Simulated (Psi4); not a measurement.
**Field calculation, with input and output: H2**

- system: H2
- method: FCI/def2-QZVPP, RHF, in an applied electric field (Psi4 1.11)

The geometry comes from this level: PBE0-D4/def2-TZVP.

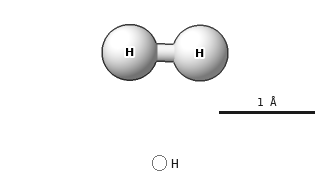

Fig. 1: The structure as given in the input (ball-and-stick view, seen on its broad side).

Summary

- outcome: converged
- total energy: −1.175158 hartree
- SCF energy: −1.134797 hartree
- correlation energy: −0.040361 hartree
- basis functions: 60
- HOMO of the SCF reference: −16.17 eV
- LUMO of the SCF reference: 3.03 eV
- hardware: 1 thread of Intel Xeon (Granite Rapids), 176 GiB of memory available, shared host
- wall time: 2.2 s
- peak memory: 0.32 GiB

Notes

Settings noted for this run: scf_initial_accelerator set to adiis; soscf set to true.

Input file (job.in)
```
memory 1.6 GB

molecule {
  0 1
  H
  H 1 0.746146
  symmetry c1
  no_reorient
  no_com
}

set {
  freeze_core true
  perturb_h true
  perturb_with dipole
  perturb_dipole [0.0, 0.0, 0.02]
  scf_initial_accelerator adiis
  soscf true
}

E = energy('fci/def2-QZVPP')
```

Launch command:
```bash
psi4 -n 1 job.in job.out
```

What the program printed
```
Psi4 1.11 release

   => Loading Basis Set <=

    Name: DEF2-QZVPP
    Role: ORBITAL
    Keyword: BASIS

         ---------------------------------------------------------
                                   SCF
                              RHF Reference
                        1 Threads,   1525 MiB Core
         ---------------------------------------------------------

  ==> Geometry <==

    Molecular point group: c1
    Full point group: D_inf_h

    Geometry (in Angstrom), charge = 0, multiplicity = 1:

       Center              X                  Y                   Z               Mass
    ------------   -----------------  -----------------  -----------------  -----------------
         H            0.000000000000     0.000000000000    -0.373073000000     1.007825032230
         H            0.000000000000     0.000000000000     0.373073000000     1.007825032230

  Running in c1 symmetry.

  Rotational constants: A = ************  B =     60.08883  C =     60.08883 [cm^-1]
  Rotational constants: A = ************  B = 1801417.69174  C = 1801417.69174 [MHz]
  Nuclear repulsion =    0.709214028715560

  Charge       = 0
  Multiplicity = 1
  Electrons    = 2
  Nalpha       = 1
  Nbeta        = 1

  ==> Algorithm <==

  SCF Algorithm Type is PK.
  DIIS enabled.
  MOM disabled.
  Fractional occupation disabled.
  Guess Type is SAD.
  Energy threshold   = 1.00e-08
  Density threshold  = 1.00e-08
  Integral threshold = 1.00e-12

  ==> Primary Basis <==

  Basis Set: DEF2-QZVPP
    Blend: DEF2-QZVPP
    Number of shells: 20
    Number of basis functions: 60
    Number of Cartesian functions: 70
    Spherical Harmonics?: true
    Max angular momentum: 3

  ==> Integral Setup <==

  Using in-core PK algorithm.
   Calculation information:
      Number of atoms:                   2
      Number of AO shells:              20
      Number of primitives:             26
      Number of atomic orbitals:        70
      Number of basis functions:        60

      Integral cutoff                 1.00e-12
      Number of threads:                 1

  Performing in-core PK
  Using 3350730 doubles for integral storage.
  We computed 22155 shell quartets total.
  Whereas there are 22155 unique shell quartets.

  ==> DiskJK: Disk-Based J/K Matrices <==

    J tasked:                  Yes
    K tasked:                  Yes
    wK tasked:                  No
    Memory [MiB]:             1144
    Schwarz Cutoff:          1E-12

  Perturbing V by 0.020000 mu(z).
  Minimum eigenvalue in the overlap matrix is 1.6902860789E-04.
  Reciprocal condition number of the overlap matrix is 3.1795508813E-05.
    Using symmetric orthogonalization.

  ==> Pre-Iterations <==

  SCF Guess: Superposition of Atomic Densities via on-the-fly atomic UHF (no occupation information).

   -------------------------
    Irrep   Nso     Nmo
   -------------------------
     A         60      60
   -------------------------
    Total      60      60
   -------------------------

  ==> Iterations <==

                        Total Energy        Delta E     RMS |[F,P]|

   @RHF iter SAD:    -0.83971359382041   -8.39714e-01   0.00000e+00
   @RHF iter   1:    -1.13153299991094   -2.91819e-01   8.03529e-04 DIIS/ADIIS
   @RHF iter   2:    -1.13463475588327   -3.10176e-03   1.75000e-04 DIIS/ADIIS
   @RHF iter   3:    -1.13479565414909   -1.60898e-04   1.48303e-05 SOSCF, nmicro=4
   @RHF iter   4:    -1.13479655604630   -9.01897e-07   7.09231e-09 SOSCF, nmicro=4
   @RHF iter   5:    -1.13479655604643   -1.25233e-13   1.74070e-11 SOSCF, nmicro=conv
  Energy and wave function converged.

  ==> Post-Iterations <==

    Orbital Energies [Eh]
    ---------------------

    Doubly Occupied:

       1A     -0.594102

    Virtual:

       2A      0.111333     3A      0.208683     4A      0.440018
       5A      0.508156     6A      0.508156     7A      0.799167
       8A      0.815274     9A      0.815274    10A      1.012780
      11A      1.046974    12A      1.620263    13A      1.940196
      14A      1.940196    15A      2.151739    16A      2.151739
      17A      2.364777    18A      2.364777    19A      2.389215
      20A      2.551985    21A      2.551985    22A      2.555789
      23A      2.555789    24A      2.671124    25A      3.071644
      26A      3.605244    27A      3.605244    28A      4.628930
      29A      5.095341    30A      5.703407    31A      5.703407
      32A      6.173806    33A      6.222274    34A      6.222274
      35A      6.739969    36A      6.739969    37A      6.988588
      38A      6.988588    39A      7.085637    40A      7.085637
      41A      7.205073    42A      7.621075    43A      7.621075
      44A      7.987034    45A      7.987034    46A      7.996939
      47A      7.996939    48A      8.387706    49A      8.387706
      50A      8.406510    51A      8.436189    52A      8.804560
      53A      8.804560    54A      9.178614    55A      9.178614
      56A     10.061742    57A     12.695272    58A     12.695272
      59A     12.814397    60A     12.865610

    Final Occupation by Irrep:
              A
    DOCC [     1 ]
    NA   [     1 ]
    NB   [     1 ]

  @RHF Final Energy:    -1.13479655604643

   => Energetics <=

    Nuclear Repulsion Energy =              0.7092140287155598
    One-Electron Energy =                  -2.4998171009451386
    Two-Electron Energy =                   0.6558065161831489
    Total Energy =                         -1.1347965560464299

Computation Completed

Properties will be evaluated at   0.000000,   0.000000,   0.000000 [a0]

Properties computed using the SCF density matrix

 Multipole Moments:

 ------------------------------------------------------------------------------------
     Multipole            Electronic (a.u.)      Nuclear  (a.u.)        Total (a.u.)
 ------------------------------------------------------------------------------------

 L = 1.  Multiply by 2.5417464519 to convert [e a0] to [Debye]
 Dipole X            :          0.0000000            0.0000000            0.0000000
 Dipole Y            :         -0.0000000            0.0000000           -0.0000000
 Dipole Z            :         -0.1316668            0.0000000           -0.1316668
 Magnitude           :                                                    0.1316668

 ------------------------------------------------------------------------------------

	total time  =          1 seconds =       0.02 minutes
 MINTS: Wrapper to libmints.

   Calculation information:
      Number of threads:                 1
      Number of atoms:                   2
      Number of AO shells:              20
      Number of SO shells:              20
      Number of primitives:             26
      Number of atomic orbitals:        70
      Number of basis functions:        60

      Number of irreps:                  1
      Integral cutoff                 1.00e-12
      Number of functions per irrep: [  60 ]

 OEINTS: Overlap, kinetic, potential, dipole, and quadrupole integrals
         stored in file 35.

      Computing two-electron integrals...done
      Computed 335921 non-zero two-electron integrals.
        Stored in file 33.

         ---------------------------------------------------------
                          Configuration Interaction
                            (a 'D E T C I' module)

         ---------------------------------------------------------

   ==> Parameters <==

    EX LEVEL       =        2      H0 BLOCKSIZE  =     1000
    VAL EX LEVEL   =        0      H0 GUESS SIZE =     1000
    H0COUPLINGSIZE =        0      H0 COUPLING   =       NO
    MAXITER        =       24      NUM PRINT     =       20
    NUM ROOTS      =        1      ICORE         =        1
    PRINT LVL      =        1      FCI           =      YES
    R CONV         = 1.00e-04      MIXED         =      YES
    E CONV         = 1.00e-06      MIXED4        =      YES
    R4S            =       NO      REPL OTF      =       NO
    DIAG METHOD    =      SEM      FOLLOW ROOT   =        0
    PRECONDITIONER = DAVIDSON      UPDATE        = DAVIDSON
    S              =   0.0000      Ms0           =      YES
    GUESS VECTOR   =  H0BLOCK      OPENTYPE      =     NONE
    COLLAPSE SIZE  =        1      HD AVG        = EVANGELISTI
    MAX NUM VECS   =       25      REF SYM       =     AUTO
    IOPEN        =       NO

    EX ALLOW       =  1  1
    STATE AVERAGE  =  0(1.00)

   ==> CI Orbital and Space information <==

   ------------------------------------
               Space    Total     A
   ------------------------------------
                 Nso       60    60
                 Nmo       60    60
               Ndocc        1     1
               Nsocc        0     0
   ------------------------------------
              CI Spaces
   ------------------------------------
        Dropped DOCC        0     0
              Active       60    60
        Dropped UOCC        0     0
   ------------------------------------

   ==> Setting up CI strings <==

    There are 60 alpha and 60 beta strings
    The CI space requires 3600 (3.60E+03) determinants and 1 blocks

   ==> Transforming CI integrals <==

	Presorting SO-basis two-electron integrals.
	Sorting File: SO Ints (nn|nn) nbuckets = 1
	Constructing frozen core operators
	Starting first half-transformation.
	Sorting half-transformed integrals.
	First half integral transformation complete.
	Starting second half-transformation.
	Two-electron integral transformation complete.

   ==> Starting CI iterations <==

    H0 Block Eigenvalue =  -1.13925032

    Simultaneous Expansion Method (Block Davidson Method)
    Using 1 initial trial vectors

     Iter   Root       Total Energy       Delta E      C RMS

   @CI  0:     0     -1.139250315615   -1.8485E+00   3.8300E-01
   @CI  1:     0     -1.173810438523   -3.4560E-02   9.2420E-02
   @CI  2:     0     -1.175128075259   -1.3176E-03   1.2526E-02
   @CI  3:     0     -1.175156324887   -2.8250E-05   2.4978E-03
   @CI  4:     0     -1.175157590559   -1.2657E-06   4.5381E-04
   @CI  5:     0     -1.175157624167   -3.3609E-08   6.1233E-05 c

   ==> Energetics <==

    SCF energy =           -1.134796556046430
    Total CI energy =      -1.175157624167442

   ==> FCI root 0 information <==

    FCI Root 0 energy =    -1.175157624167442

   The 20 most important determinants:

    *   1    0.990854  (    0,    0)  1AX
    *   2   -0.051742  (    3,    3)  4AX
    *   3   -0.036510  (    5,    5)  6AX
    *   4   -0.036510  (    4,    4)  5AX
    *   5   -0.032466  (    1,    3)  2AA 4AB
    *   6   -0.032466  (    3,    1)  2AB 4AA
    *   7   -0.026844  (    1,    1)  2AX
    *   8   -0.025058  (    2,    2)  3AX
    *   9   -0.023164  (    3,   11)  4AA 12AB
    *  10   -0.023164  (   11,    3)  4AB 12AA
    *  11   -0.022766  (    3,    9)  4AA 10AB
    *  12   -0.022766  (    9,    3)  4AB 10AA
    *  13   -0.021439  (   10,   10)  11AX
    *  14    0.016750  (    2,    3)  3AA 4AB
    *  15    0.016750  (    3,    2)  3AB 4AA
    *  16    0.016690  (    5,   14)  6AA 15AB
    *  17    0.016690  (   14,    5)  6AB 15AA
    *  18    0.016690  (    4,   15)  5AA 16AB
    *  19    0.016690  (   15,    4)  5AB 16AA
    *  20   -0.016326  (   11,   11)  12AX

		 "A good bug is a dead bug"

			 - Starship Troopers

		 "I didn't write FORTRAN.  That's the problem."

    Psi4 run time: 0:00:01.33
```

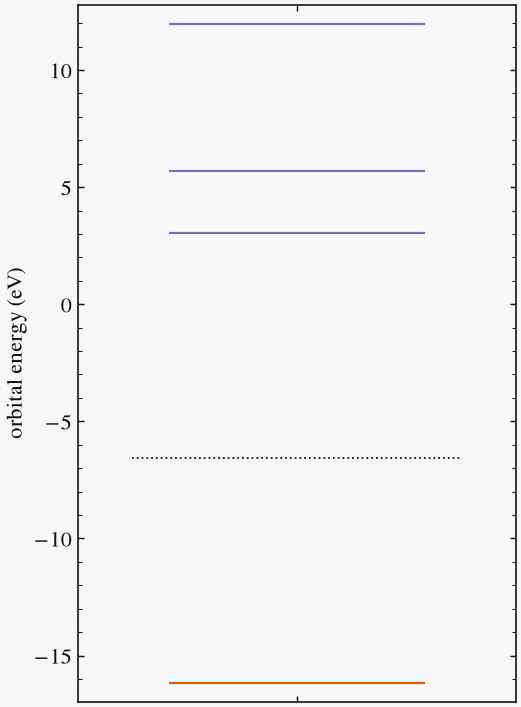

Fig. 2: Orbital energies near the frontier (SCF reference); the dotted line parts filled from empty levels, and levels within 0.02 eV of each other stand side by side. Highest filled −16.17 eV, lowest empty 3.03 eV, 19.20 eV apart.
